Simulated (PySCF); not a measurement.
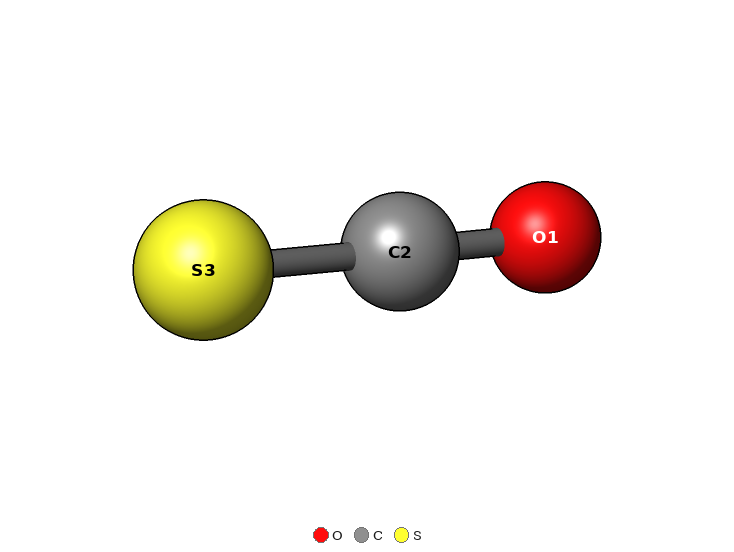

The atoms are numbered. The geometry was computed by an optimisation with PBE0-D3(BJ)/def2-SVP. No frequency run is at hand to confirm it as a minimum.

Estimate the angles O1–C2–S3.

```
   angle  degrees
O1–C2–S3    179.8
```

The PBE0-D3(BJ)/def2-SVP geometry optimisation behind this (3 atoms in its input) needed 3.6 s of wall time on one thread (processor not recorded).
